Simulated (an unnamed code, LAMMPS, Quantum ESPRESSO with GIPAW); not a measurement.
# Melt-quench, DFT and GIPAW on a model silicate glass, part 3 of 3

LAMMPS, the unnamed code and Quantum ESPRESSO with GIPAW; PBEsol.

So far. Step 3 (Electric field gradients): The largest coupling is 105.6 MHz, on Ba8 (Ba[7]).

**5. GIPAW: job nmr**

Level of this step: DFT, PBEsol, plane-wave PAW (pslibrary 1.0.0 recipes), scalar-relativistic, GIPAW shieldings (Quantum ESPRESSO with GIPAW).

Linear response to a magnetic field of long wavelength gives the induced current, and from it the shielding tensor of every atom at once.

File nmr.in:

```
&inputgipaw
  job = 'nmr'
  prefix = 'x'
  tmp_dir = './tmp/'
  restart_mode = 'from_scratch'
  verbosity = 'low'
  q_gipaw = 0.01
  spline_ps = .true.
  conv_threshold = 1.0d-12
  use_nmr_macroscopic_shape = .false.
  pawproj(1) = .true.
  pawproj(2) = .true.
  pawproj(3) = .true.
  pawproj(4) = .true.
/
```

On the command line:

```sh
mpirun -np 4 gipaw.x -in nmr.in > nmr.out
```

The program printed:

```text
[banner, memory and clock lines left out]
[a note of our patched build left out]

     Parallelizing q-star over 1 images

     IMPORTANT: XC functional enforced from input :
     Exchange-correlation= PBESOL
                           (   1   4  10   8   0   0   0)
     Any further DFT definition will be discarded
     Please, verify this is what you really want

     In Ba.pbesol-spn-kjpaw_psl.1.0.0-gipaw.UPF the largest augmentation function (projectors 4 and 5, L = 2) is 20.3 times
     as large as its charge; the limit is 4.5
     Functions over the limit replaced by smooth ones with the moment of the charge, as in the saved run: 4

     Check: negative core charge=   -0.000003
[...]
projs nearly linearly dependent: l=0  n1,n2= 1, 2  s=  0.99040722
[...]
alpha_pv=     84.3314 eV

     spline_ps is .false., expect some extrapolation errors

     q-space interpolation up to    60.00 Rydberg

     GIPAW job: nmr
     NMR macroscopic correction: no
[...]
Computing the magnetic susceptibility     isolve=0    ethr=  0.1000E-11
     Starting from scratch
     k-point #    1 of     4      pool #  1
[...]
End of magnetic susceptibility calculation

     f-sum rule (1st term):
          -158.3650          0.0164          0.0165
             0.0168       -158.3462          0.0070
             0.0171          0.0067       -158.3485

     f-sum rule (2nd term):
            -1.6363         -0.0140         -0.0135
            -0.0138         -1.6445         -0.0041
            -0.0134         -0.0038         -1.6553

     f-sum rule (should be  -160.0291):
          -160.0013          0.0025          0.0030
             0.0030       -159.9907          0.0029
             0.0037          0.0029       -160.0038

[... susceptibilities left out ...]
     Contributions to the NMR chemical shifts: -------------------------------

     Macroscopic shape contribution in ppm:                    0.00
             0.0000          0.0000          0.0000
             0.0000          0.0000          0.0000
             0.0000          0.0000          0.0000

     Core contribution in ppm:

     Atom  1  Si  pos: (  0.226003  0.369218  0.334689)  core sigma:         836.91
     Atom  2  Si  pos: (  0.088835  0.736411  0.347552)  core sigma:         836.91
     Atom  3  Si  pos: (  0.090322  0.846824  0.909019)  core sigma:         836.91
     Atom  4  Si  pos: (  0.749917  0.062856  0.476754)  core sigma:         836.91
     Atom  5  Si  pos: (  0.545433  0.488883  0.979730)  core sigma:         836.91
     Atom  6  Ba  pos: (  0.669754  0.491018  0.455770)  core sigma:        6128.20
     Atom  7  Ba  pos: (  0.993595  0.316888  1.018242)  core sigma:        6128.20
     Atom  8  Ba  pos: (  0.471106  0.954324  0.184887)  core sigma:        6128.20
     Atom  9  Li  pos: (  0.800459  0.725751  0.886010)  core sigma:           0.00
     Atom 10  Li  pos: (  0.418697  0.845423  0.686789)  core sigma:           0.00
     Atom 11  Li  pos: (  0.112037  0.060515  0.521630)  core sigma:           0.00
     Atom 12  Li  pos: (  0.394906  0.181833  0.701510)  core sigma:           0.00
     Atom 13  Li  pos: (  0.710136  0.118761  0.794728)  core sigma:           0.00
     Atom 14  Li  pos: (  0.267244  0.574114  0.673421)  core sigma:           0.00
     Atom 15  O   pos: (  0.231526  0.994580  0.810343)  core sigma:         270.50
     Atom 16  O   pos: (  0.325294  0.364073  0.532442)  core sigma:         270.50
     Atom 17  O   pos: (  0.505601  0.630828  0.810160)  core sigma:         270.50
     Atom 18  O   pos: (  0.127291  0.805445  0.138719)  core sigma:         270.50
     Atom 19  O   pos: (  0.266150  0.783789  0.470245)  core sigma:         270.50
[...]
Atom 30  O   pos: (  0.354283  0.473477  0.179140)  core sigma:         270.50

     Bare contribution in ppm:

[...]
Atom  6  Ba  pos: (  0.669754  0.491018  0.455770)  Total sigma:        5065.59
[...]
Ba      6    anisotropy:    180.09    eta:    0.5096
[...]
Atom  7  Ba  pos: (  0.993595  0.316888  1.018242)  Total sigma:        4960.67
[...]
Ba      7    anisotropy:   -326.10    eta:    0.8010
[...]
Atom  8  Ba  pos: (  0.471106  0.954324  0.184887)  Total sigma:        5090.42
[...]
Ba      8    anisotropy:    222.56    eta:    0.5225
[...]
Atom  9  Li  pos: (  0.800459  0.725751  0.886010)  Total sigma:          78.71
[...]
Li      9    anisotropy:      7.95    eta:    0.2535
[...]
Atom 10  Li  pos: (  0.418697  0.845423  0.686789)  Total sigma:          78.62
[...]
Li     10    anisotropy:     -4.04    eta:    0.8936
[...]
Atom 11  Li  pos: (  0.112037  0.060515  0.521630)  Total sigma:          79.26
[...]
Li     11    anisotropy:     -6.89    eta:    0.6311
[...]
Atom 12  Li  pos: (  0.394906  0.181833  0.701510)  Total sigma:          78.50
[...]
Li     12    anisotropy:      3.30    eta:    0.4678
[...]
Atom 13  Li  pos: (  0.710136  0.118761  0.794728)  Total sigma:          77.28
[...]
Li     13    anisotropy:     -7.37    eta:    0.1724
[...]
Atom 14  Li  pos: (  0.267244  0.574114  0.673421)  Total sigma:          78.16
[...]
Li     14    anisotropy:     10.10    eta:    0.2885
[...]
Atom 15  O   pos: (  0.231526  0.994580  0.810343)  Total sigma:         159.05
[...]
O      15    anisotropy:    -27.94    eta:    0.8044
[...]
Atom 16  O   pos: (  0.325294  0.364073  0.532442)  Total sigma:         150.03
[...]
O      16    anisotropy:     47.16    eta:    0.0711
[...]
Atom 17  O   pos: (  0.505601  0.630828  0.810160)  Total sigma:         160.31
[...]
O      17    anisotropy:    -48.37    eta:    0.7838
[...]
Atom 18  O   pos: (  0.127291  0.805445  0.138719)  Total sigma:         156.03
[...]
O      18    anisotropy:     32.45    eta:    0.3507
[...]
Atom 19  O   pos: (  0.266150  0.783789  0.470245)  Total sigma:         161.49
[...]
O      19    anisotropy:     31.26    eta:    0.4423
[...]
Atom 20  O   pos: (  0.043660  0.511985  0.344982)  Total sigma:         151.38
[...]
O      20    anisotropy:     25.80    eta:    0.8872
[...]
Atom 21  O   pos: (  1.071513  0.676243  0.875052)  Total sigma:         152.13
[...]
O      21    anisotropy:     67.99    eta:    0.6014
[...]
Atom 22  O   pos: (  0.687596  0.518453  0.088782)  Total sigma:          63.50
[...]
O      22    anisotropy:   -130.60    eta:    0.3728
[...]
Atom 23  O   pos: (  0.879622  0.963048  0.978183)  Total sigma:         131.54
[...]
O      23    anisotropy:     13.55    eta:    0.4668
[...]
Atom 24  O   pos: (  0.537532  0.276894  0.906257)  Total sigma:         140.27
[...]
O      24    anisotropy:     98.01    eta:    0.3537
[...]
Atom 25  O   pos: (  0.696923  0.165697  0.287586)  Total sigma:          23.86
[...]
O      25    anisotropy:    101.30    eta:    0.9639
[...]
Atom 26  O   pos: (  0.602749  1.003475  0.630379)  Total sigma:         172.15
[...]
O      26    anisotropy:    -37.19    eta:    0.8248
[...]
Atom 27  O   pos: (  0.164661  0.170212  0.263395)  Total sigma:          77.23
[...]
O      27    anisotropy:    -90.29    eta:    0.6272
[...]
Atom 28  O   pos: (  0.868585  0.202495  0.606369)  Total sigma:         123.49
[...]
O      28    anisotropy:    -53.13    eta:    0.7534
[...]
Atom 29  O   pos: (  0.892978  0.858722  0.475274)  Total sigma:         163.47
[...]
O      29    anisotropy:     54.77    eta:    0.2741
[...]
Atom 30  O   pos: (  0.354283  0.473477  0.179140)  Total sigma:         154.34
[...]
O      30    anisotropy:     35.49    eta:    0.6820
[...]
```

This build of gipaw.x prints that it isn't audited and that its numbers are no references by themselves.

The f-sum rule, a check on cutoff and mesh, is missed by at most 0.038 electrons on its diagonal, or 0.001 an atom.

**6. Sites, surroundings and shifts**

A spectrum shows classes of sites and no single atoms, so each atom is labelled by its neighbours.

The shieldings hold no macroscopic shape term. Neighbours count within bond cut-offs, each next neighbour once, also across a shared edge; Qn counts bridges to any network cation, and angles are those at anions between two network cations; modifiers count anions within a fixed reach (Li 2.6, Na and Ca 3.0, Sr 3.2, Ba 3.4, K 3.45 Å to O), and bonds to H stay out of an anion's mean; (×n) marks like atoms. Qn is a tetrahedron with n bridging anions; a number in brackets is a coordination number. C_Q is for 7Li, 17O and 137Ba.

```
atom       surroundings          further  mean bond (Å)  bridge angle (°)  σ_iso (ppm)  span (ppm)  C_Q (MHz)   η_Q
 Si1                 Q2        next 2 Si          1.639               132        396.7       108.6          -     -
 Si2                 Q3        next 3 Si          1.637               134        406.7        73.6          -     -
 Si3                 Q1        next 1 Si          1.647               143        393.8        88.7          -     -
 Si4                 Q1        next 1 Si          1.641               143        389.7        64.9          -     -
 Si5                 Q1        next 1 Si          1.645               147        397.0        74.9          -     -
 Ba6              Ba[8]                -          2.856                 -         5066         211       48.5  0.90
 Ba7              Ba[8]                -          2.888                 -         4961         413      -65.5  0.66
 Ba8              Ba[7]                -          2.833                 -         5090         261     -105.6  0.25
 Li9              Li[4]                -          2.040                 -        78.71         8.6     -0.146  0.93
Li10              Li[4]                -          1.916                 -        78.62         5.2     -0.141  0.43
Li11              Li[4]                -          2.069                 -        79.26         8.3     -0.335  0.24
Li12              Li[4]                -          1.955                 -        78.50         3.8     -0.079  0.83
Li13              Li[4]                -          1.895                 -        77.28         7.8      0.190  0.75
Li14              Li[4]                -          1.977                 -        78.16        11.1      0.281  0.57
 O15  non-bridging Si-O  near 2 Ba, 3 Li          1.653                 -        159.0        35.4      -3.37  0.16
 O16  non-bridging Si-O  near 1 Ba, 2 Li          1.612                 -        150.0        48.3      -2.65  0.40
 O17  non-bridging Si-O  near 1 Ba, 3 Li          1.636                 -        160.3        61.0      -2.77  0.30
 O18   bridging Si-O-Si        near 1 Ba          1.650               143        156.0        36.2      -5.19  0.30
 O19  non-bridging Si-O  near 1 Ba, 3 Li          1.608                 -        161.5        35.9      -3.01  0.31
 O20   bridging Si-O-Si        near 2 Ba          1.678               117        151.4        33.4      -4.12  0.82
 O21  non-bridging Si-O  near 1 Ba, 2 Li          1.623                 -        152.1        81.6      -3.26  0.15
 O22  non-bridging Si-O  near 2 Ba, 1 Li          1.634                 -         63.5       146.8      -2.68  0.41
 O23  non-bridging Si-O  near 2 Ba, 2 Li          1.638                 -        131.5        15.7      -3.17  0.36
 O24  non-bridging Si-O  near 1 Ba, 2 Li          1.635                 -        140.3       109.6      -2.91  0.56
 O25  non-bridging Si-O        near 3 Ba          1.615                 -         23.9       133.9      -2.35  0.07
 O26  non-bridging Si-O        near 3 Li          1.626                 -        172.1        47.4      -2.53  0.43
 O27  non-bridging Si-O  near 2 Ba, 1 Li          1.603                 -         77.2       109.2      -2.32  0.18
 O28  non-bridging Si-O  near 2 Ba, 2 Li          1.634                 -        123.5        66.5      -3.02  0.56
 O29   bridging Si-O-Si        near 1 Ba          1.667               143        163.5        59.8      -4.93  0.50
 O30   bridging Si-O-Si        near 1 Ba          1.664               147        154.3        43.6      -5.32  0.12
```

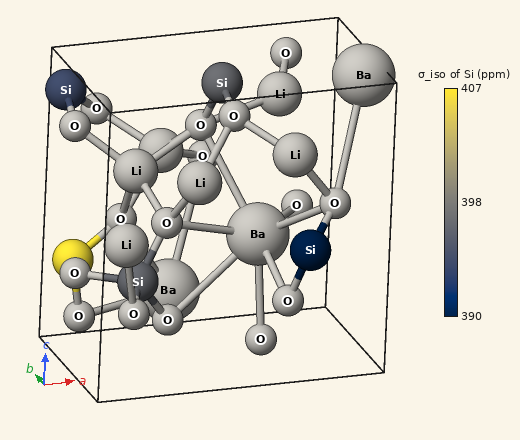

The Si atoms coloured by σ_iso.

Gathered by surroundings (P_Q = |C_Q| (1 + η²/3)^½):

```
nucleus       surroundings  atoms  scale  mean (ppm)     range (ppm)  mean P_Q (MHz)
   29Si                 Q1      3  σ_iso       393.5  389.7 to 397.0               -
   29Si                 Q2      1  σ_iso       396.7               -               -
   29Si                 Q3      1  σ_iso       406.7               -               -
    7Li              Li[4]      6  σ_iso       78.42  77.28 to 79.26           0.207
    17O  non-bridging Si-O     12  σ_iso       126.3   23.9 to 172.1            2.90
    17O   bridging Si-O-Si      4  σ_iso       156.3  151.4 to 163.5            5.07
  137Ba              Ba[8]      2  σ_iso        5013    4961 to 5066           62.40
  137Ba              Ba[7]      1  σ_iso        5090               -          106.65
```

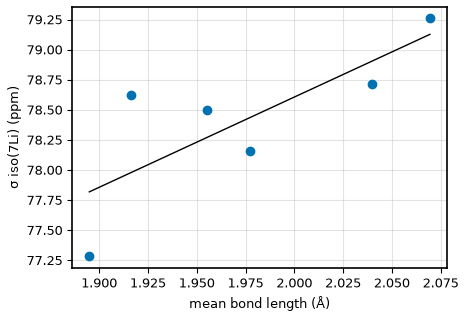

σ_iso of the Li[4] sites against their mean bond length, with a straight-line fit.

**7. What came out**

| Quantity | Value |
| --- | --- |
| non-bridging anions per network cation | 2.40 |
| 29Si in Q1 | 3 atoms, mean σ_iso 393.5 ppm |
| 29Si in Q2 | 1 atom, mean σ_iso 396.7 ppm |
| 29Si in Q3 | 1 atom, mean σ_iso 406.7 ppm |
| 7Li, Li with 4 neighbours | 6 atoms, mean σ_iso 78.42 ppm, mean P_Q 0.21 MHz |
| 17O, non-bridging Si-O | 12 atoms, mean σ_iso 126.3 ppm, mean P_Q 2.90 MHz |
| 17O, bridging Si-O-Si | 4 atoms, mean σ_iso 156.3 ppm, mean P_Q 5.07 MHz |
| 137Ba, Ba with 8 neighbours | 2 atoms, mean σ_iso 5013 ppm, mean P_Q 62.40 MHz |
| 137Ba, Ba with 7 neighbours | 1 atom, mean σ_iso 5090 ppm, mean P_Q 106.65 MHz |

**Reading.** The 30 atoms fall into 8 classes of surroundings; 29Si covers σ_iso 389.7 to 406.7 ppm over Q1, Q2 and Q3. The mean 29Si shift (read from the shieldings) falls with the number of bridging anions, by 3 to 10 ppm per bridge from Q1 to Q3, the order on which Qn assignments rest, though with so few atoms angles weigh in as well. Non-bridging oxygens have smaller couplings than bridging ones (mean P_Q 2.9 against 5.1 MHz), as their bonds to the modifiers are more ionic. Over the 6 sites of class Li[4], σ_iso rises with the mean bond length, by 0.075 ppm for each 0.01 Å (correlation +0.77; few points, so a rough guide). The cell shrank by 0.1 % in volume. The shares of structural units belong to this one small cell, cooled at 20 K/ps, and are not those of a real glass; strain and the lack of motion tend to raise C_Q of tetrahedral and modifier sites. In tests on four oxide crystals this set-up gave field gradients 4 to 9 % above those of a second PAW code at oxygen, and 6 % below at Al in corundum. Spin-orbit coupling is missing, which matters for the heavy atoms and their light neighbours. Semilocal functionals place the empty d states of Ba too low, which deshields neighbouring O and F too much. The k mesh (2×2×2, shifted) is coarse and was not converged for this cell.

[Banner, clock, file and message-heading lines were taken out of the pw.x and gipaw.x logs.]

[Logs are printed without paths, hosts, clocks, repeated set-up lines and the standing remarks that a program may print on its own settings, such as how far it seeks lower states.]

[Hosts, paths, dates, database ids (printed as entryN), source tags and the programs' standing remarks are cut or masked in the printed files.]

[Where a shifted k mesh is named, it is that of the shielding runs; field gradients and relaxations by the unnamed code can have run on the unshifted mesh.]

[This study's Quantum ESPRESSO runs used a patched development version (8.0dev).]
